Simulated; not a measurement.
# 1T-BiTeBr, 2 layers: how its atoms lie

1T-BiTeBr, 2 layers; a = 4.277 Å in the plane. This is the relaxed structure, by PBE with D3(BJ) dispersion.

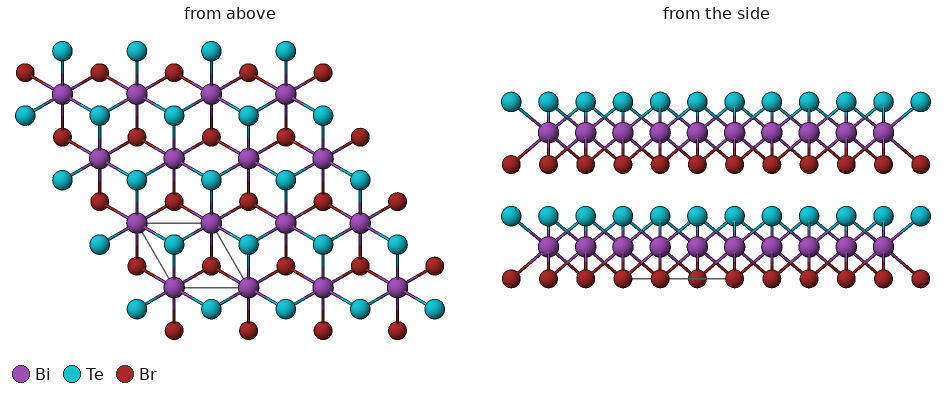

Two layers lie on one another. The gap between them, from the highest nuclei of one to the lowest of the next, measures 2.97 Å, and no bonds cross it. The closest atoms on its two sides are 3.86 Å apart. Each Bi has three Te and three Br neighbours, 3.04–3.08 Å away, at the corners of an octahedron. Seen from above, the upper and lower neighbours of Bi show at different places, turned by about 60°, which tells the octahedron from a prism.

Cost of the run (cell relaxation, PBE-D3(BJ), BiTeBr, 6 atoms, k-mesh 12×12×1, cutoff 420 eV): 4.6 min of wall time on 4 threads of Arm Neoverse N1, shared host.
